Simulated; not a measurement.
# SiC/AlN/NbN: a contact from a semiconductor to a metal, part 2 of 6

Aim: where the metal's Fermi level sits in the semiconductor's gap in SiC/AlN/NbN, and what the stack passes. The semiconductor is SiC zinc blende(111), undoped, with its far face capped by hydrogen, and the metal is NbN rock salt(111), with AlN wurtzite(0001) between them (whole bilayers). After relaxation the nearest pair at the metal is N–Al at 1.86 Å, along the normal. The common net has a side of 3.097 Å, which strains the semiconductor by +0.0 %, the layer between by -1.1 % and the metal by -0.9 %, against typed lattice constants near PBE's. The first steps treat the bulk crystals alone.

PBE DFT, plane waves, PAW files (the session's first sound run).

So far. Step 2 (The strained electrode, electrode SiC zinc blende(111)): Little changed from the start: no atom moved by 0.005 Å and no cell edge by 0.1 %.

### 3. The strained electrode, electrode NbN rock salt(111)

System of this step: NbN. It takes space group R-3m (No. 166, trigonal). Conventional cell: a = 3.097 Å, b = 3.097 Å, c = 7.704 Å, α = 90.00°, β = 90.00°, γ = 120.00°. Nearest to Nb lie 6 N at 2.20 Å. Nearest to N lie 6 Nb at 2.20 Å. Farther neighbours and most contacts between anions are not listed.

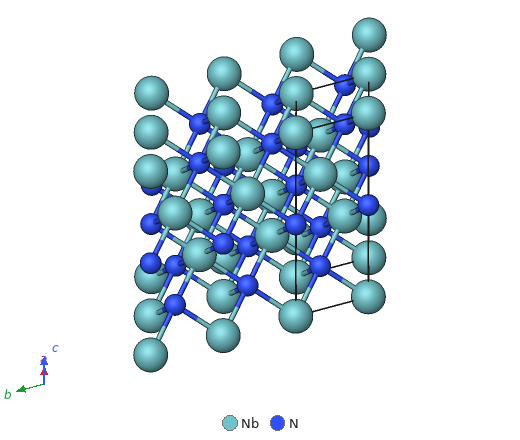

The cell of this step (niobium teal, nitrogen blue). Bonds to atoms that aren't drawn are left out. 2×3×1 cells are drawn. Some periodic images of atoms are drawn too.

The electrode is held to the junction's net and relaxed along the normal; its spacing is used for the ideal lead layers.

Contents of input.yaml:

```yaml
crystal:
  lattice:
    - [3.097, 0.0, 0.0]
    - [-1.5485, 2.6820806755, 0.0]
    - [0.0, 0.0, 7.7043809547]
  atoms:
    - { symbol: Nb, position: [0.0, 0.0, 0.0] }
    - { symbol: "N", position: [0.3333333333, 0.6666666667, 0.1666666667] }
    - { symbol: Nb, position: [0.6666666667, 0.3333333333, 0.3333333333] }
    - { symbol: "N", position: [0.0, 0.0, 0.5] }
    - { symbol: Nb, position: [0.3333333333, 0.6666666667, 0.6666666667] }
    - { symbol: "N", position: [0.6666666667, 0.3333333333, 0.8333333333] }
kpoints:
  mp_grid: { grid: [12, 12, 4] }
scf:
  occupations: { method: fermi_dirac, width: 0.1 }
  max_iter: 150
hamiltonian:
  xc: pbe
relax:
  f_tol: 0.01
  max_steps: 40
  cell: { fix: [a, b, angles] }
```

Run with:

```sh
$ dft run input.yaml --threads 4 --pin off --max-ram 16384MiB --backend cpu --events-out ev --progress --plain --runs-dir out
```

Numbers of over 12 decimals in the logs are rounded to 6 here.

The program printed:

```text
[...]
Crystal: 6 atoms, lattice volume = 63.996 Å³
Basis set: ecut = 420 eV, 1225 PW (Γ), exchange–correlation on 48×48×108 points (8 copies of the dense FFT grid, shifted against one another)
Bands: 33, of which v1, the nominal top of the filled ones, is band 27 counted from 1 (26 counted from 0)
Symmetry: 36 space group operations
[...]
k-points: 69 of 576
[...]
SCF iter   1: F=—  HF=-14814.661459 eV  |F-HF|=—  |Δ(HF+E_count)|=         —  Δρ=1.95e-3  dr2=9.11e-4  ethr=1.77e-3  ⟨swp⟩=5.2  Hψ=19979  notcnv=0  defer=17
automatic band count: the SCF goes on with 39 bands, as 33 were too few: the levels above may hold too much charge
[...]
SCF iter   2: F=—  HF=-14814.661061 eV  |F-HF|=—  |Δ(HF+E_count)|=   3.99e-4  Δρ=1.24e-3  dr2=4.95e-4  ethr=1.69e-6  ⟨swp⟩=2.0  Hψ=4697  notcnv=0  defer=15
[...]
SCF iter   6: F=-14814.661347 eV  HF=-14814.661347 eV  |F-HF|=5.37e-10  |Δ(HF+E_count)|=   2.79e-8  Δρ=2.29e-6  dr2=1.80e-9  ethr=1.77e-10  ⟨swp⟩=2.1  Hψ=8359  notcnv=0
SCF 1 converged in 6 iterations: F = -14814.661347 eV  dr2 = 1.80e-9
[...]
relax step   1: F+E_penalty+E_count = -14814.66134733 eV  Δ(F+E_penalty+E_count) = +0.000e0 eV  max|allowed force component| = 1.402e-26 eV/Å  Δτ_max = 0.0000 Å  P = +4.218 GPa  Ω = 63.996 Å³  fix = [a, b, alpha, beta, gamma]  reactions: a +5.296, b +5.296 GPa  (6 SCF iters, dr2 threshold 1.00e-7 eV, accepted)
Crystal: 6 atoms, lattice volume = 64.399 Å³
Basis set: ecut = 420 eV, 1249 PW (Γ), exchange–correlation on 48×48×108 points (8 copies of the dense FFT grid, shifted against one another)
Bands: 39, of which v1, the nominal top of the filled ones, is band 27 counted from 1 (26 counted from 0)
[...]
SCF iter   6: F=-14814.662059 eV  HF=-14814.662059 eV  |F-HF|=9.28e-11  |Δ(HF+E_count)|=  6.84e-10  Δρ=8.27e-7  dr2=3.03e-10  ethr=2.03e-11  ⟨swp⟩=1.1  Hψ=7225  notcnv=0
SCF 2 converged in 6 iterations: F = -14814.662059 eV  dr2 = 3.03e-10
relax step   2: F+E_penalty+E_count = -14814.66205913 eV  Δ(F+E_penalty+E_count) = -7.118e-4 eV  max|allowed force component| = 2.375e-26 eV/Å  Δτ_max = 0.0000 Å  P = +2.195 GPa  Ω = 64.399 Å³  energy of the carried Pulay correction = -1.064e-3 eV  fix = [a, b, alpha, beta, gamma]  reactions: a +3.607, b +3.607 GPa  (6 SCF iters, dr2 threshold 6.00e-7 eV, accepted)
Crystal: 6 atoms, lattice volume = 64.304 Å³
[...]
SCF iter   6: F=-14814.662496 eV  HF=-14814.662496 eV  |F-HF|=1.09e-11  |Δ(HF+E_count)|=  3.82e-11  Δρ=1.92e-7  dr2=1.58e-11  ethr=1.05e-12  ⟨swp⟩=1.0  Hψ=7191  notcnv=0
SCF 3 converged in 6 iterations: F = -14814.662496 eV  dr2 = 1.58e-11
relax step   3: F+E_penalty+E_count = -14814.66249556 eV  Δ(F+E_penalty+E_count) = -4.364e-4 eV  max|allowed force component| = 3.534e-28 eV/Å  Δτ_max = 0.0000 Å  P = +2.662 GPa  Ω = 64.304 Å³  energy of the carried Pulay correction = -8.158e-4 eV  fix = [a, b, alpha, beta, gamma]  reactions: a +3.998, b +3.998 GPa  (6 SCF iters, dr2 threshold 6.00e-7 eV, accepted)
[...]
SCF iter   8: F=-14814.663320 eV  HF=-14814.663320 eV  |F-HF|=9.09e-12  |Δ(HF+E_count)|=  3.64e-12  Δρ=3.00e-10  dr2=3.34e-17  ethr=1.00e-12  ⟨swp⟩=1.2  Hψ=5671  notcnv=0
SCF 4 converged in 8 iterations: F = -14814.663320 eV  dr2 = 3.34e-17
relax step   4: F+E_penalty+E_count = -14814.66331995 eV  Δ(F+E_penalty+E_count) = -8.244e-4 eV  max|allowed force component| = 1.391e-28 eV/Å  Δτ_max = 0.0000 Å  P = +2.682 GPa  Ω = 64.304 Å³  fix = [a, b, alpha, beta, gamma]  reactions: a +4.009, b +4.009 GPa  stress off target by 2.69e-2 GPa on what of the cell is left free  SCF on the basis re-selected at this cell (its energy is not comparable with the rows above)  (8 SCF iters)
basis re-selected at this cell: Δ(F+E_penalty+E_count) = -8.244e-4 eV, ΔP = +0.020 GPa vs the last step (what re-selecting the basis moved, of the pressure what is left beyond the Pulay correction that the steps carried, after the strain that the cell walked since its last selection, with what the two solves' SCF thresholds leave and, on support functions, any second-order correction that the steps lacked; it is no m [...]
SCF converged after 8 iterations
Free energy (F): -14814.663320 eV
[...]
Internal energy: -14814.564114 eV  (E = F + TS)
E sigma→0 (E₀):  -14814.613717 eV
Entropy (-TS):   -0.099206 eV (-16.534 meV/atom)
Fermi energy:    20.330230 eV
[...]
--- Stress (GPa, compression-positive) ---
        4.008976       0.000000       0.000000
        0.000000       4.008976      -0.000000
        0.000000      -0.000000       0.026915
  P = ⅓ Tr σ = 2.6816 GPa (26.816 kbar)
--- Relaxed structure (3 steps of the walk, 3 accepted, 1 SCFs on fresh bases) ---
[...]
cell:  # Å, volume = 64.3045 Å³
    - [3.097000, 0, 0]
    - [-1.548500, 2.682081, 0]
    - [0, 0, 7.741554]
  atoms:
    - { symbol: Nb, position: [0, 0, 0] }
    - { symbol: N, position: [0.333333, 0.666667, 0.166667] }
    - { symbol: Nb, position: [0.666667, 0.333333, 0.333333] }
    - { symbol: N, position: [0, 0, 0.500000] }
    - { symbol: Nb, position: [0.333333, 0.666667, 0.666667] }
    - { symbol: N, position: [0.666667, 0.333333, 0.833333] }
```

Elapsed: 8.6 s, on 4 threads of Arm Neoverse V1, shared host; peak memory 0.46 GiB.

Step by step:

| step | energy less that of the first step (eV) | largest force component (eV/Å) | pressure (GPa) | volume (Å³) |
| --- | --- | --- | --- | --- |
| 1 | 0.0000 | 0.0000 | 4.22 | 64.00 |
| 2 | -0.0007 | 0.0000 | 2.20 | 64.40 |
| 3 | -0.0011 | 0.0000 | 2.66 | 64.30 |
| 4* | -0.0020 | 0.0000 | 2.68 | 64.30 |

Relaxation steps marked * repeat the geometry before them on a plane-wave basis chosen anew for their cell, so energy and pressure can jump there.

The run keeps the 36 symmetry operations that it works with, so distortions that break them were not tested.

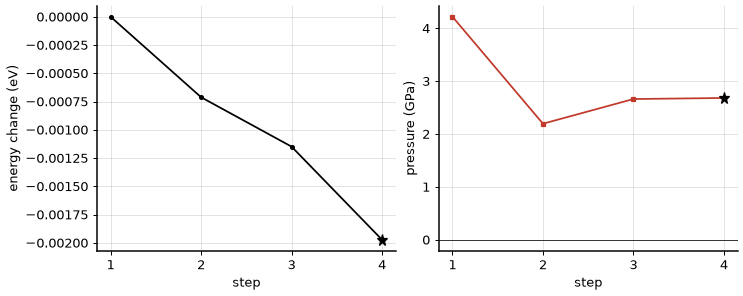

Energy and pressure along the relaxation. Stars mark steps on a basis chosen anew.

| conventional cell, symmetrised | before | after | change |
| --- | --- | --- | --- |
| a (Å) | 3.097 | 3.097 | -0.0 % |
| b (Å) | 3.097 | 3.097 | -0.0 % |
| c (Å) | 7.704 | 7.742 | +0.5 % |
| volume (Å³/atom) | 10.67 | 10.72 | +0.5 % |

The relaxed structure:

```xyz
6
Lattice="3.0970 0.0000 0.0000 -1.5485 2.6821 0.0000 0.0000 0.0000 7.7416" Properties=species:S:1:pos:R:3 pbc="T T T"
Nb    0.0000    0.0000    0.0000
N     0.0000    1.7881    1.2903
Nb    1.5485    0.8940    2.5805
N     0.0000    0.0000    3.8708
Nb    0.0000    1.7881    5.1610
N     1.5485    0.8940    6.4513
```

This step gave:

* free energy: -14814.6633 eV
* Fermi energy: 20.33 eV
* pressure: 2.682 GPa

The cell grew by 0.5 % in volume.

[end of part 2 of 6]

[Logs are printed without paths, hosts, clocks, repeated set-up lines and the standing remarks that a program may print on its own settings, such as how far it seeks lower states.]

[Hosts, paths, dates, database ids (printed as entryN), source tags and the programs' standing remarks are cut or masked in the printed files.]
